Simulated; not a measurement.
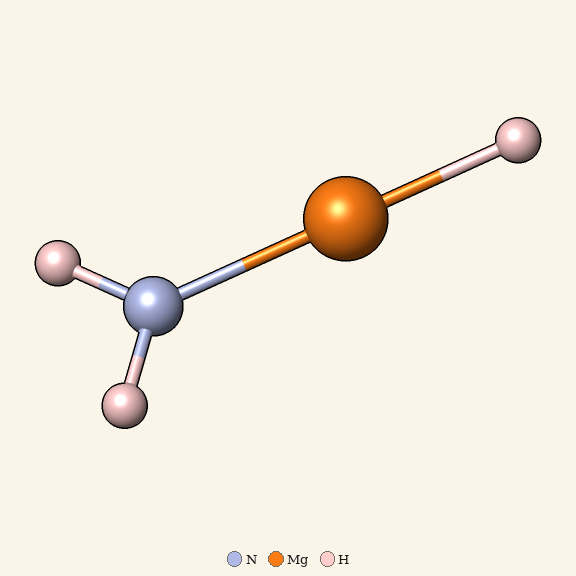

(Drawn from a calculation with the program.)

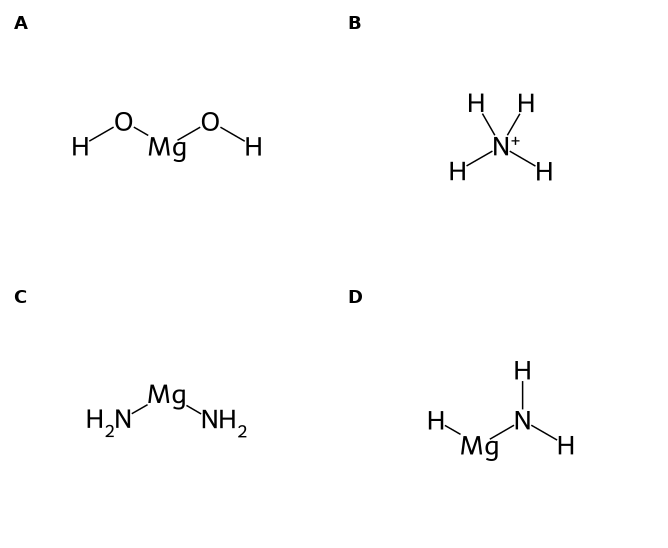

Which structural formula matches the 3D model?

Answer. D, `[NH2][MgH]`.

Timing: 4 timed runs behind this (inputs of 5 to 7 atoms) took 1.1 to 17 s of wall time each, on 2 threads (processor not recorded). The program was a development build.
